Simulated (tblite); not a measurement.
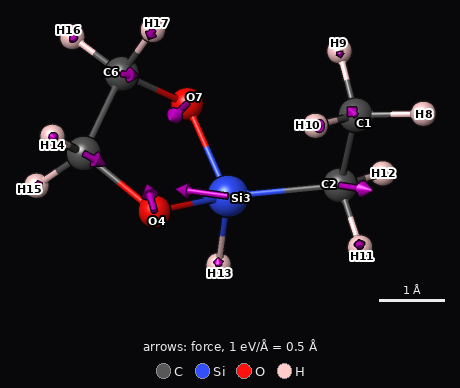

Starting geometry of C4H10O2Si with the computed forces as purple arrows. A ball-and-stick model, seen at a tilt.

These are results of GFN2-xTB geometry optimisation, gas phase in tblite, not measurements. 

Q: Is this structure relaxed? If not, where do the atoms go?

A: It isn't relaxed: the largest force vector, on the Si atom, is 1.79 eV/Å. The final displacements have little in common with the starting forces (cosine between the two patterns 0.17). An H atom moves most after the best rigid fit: 0.38 Å. By element the largest moves are H 0.38 Å, O 0.19 Å, C 0.10 Å, Si 0.09 Å. Among the contacts that change: C–Si 1.846 → 1.893 Å, O–Si 1.690 → 1.644 Å, C–O 1.442 → 1.398 Å, H–Si 1.475 → 1.462 Å. Bond angles that change, for instance: Si–O–C 107.1° → 112.2°, C–Si–O 114.4° → 111.5°, Si–O–C 108.3° → 111.1°. Among other motions, torsion angles change about C–C by about 20°, C–O by about 20°. After 61 geometry steps the energy has fallen by 17.4 kJ/mol.
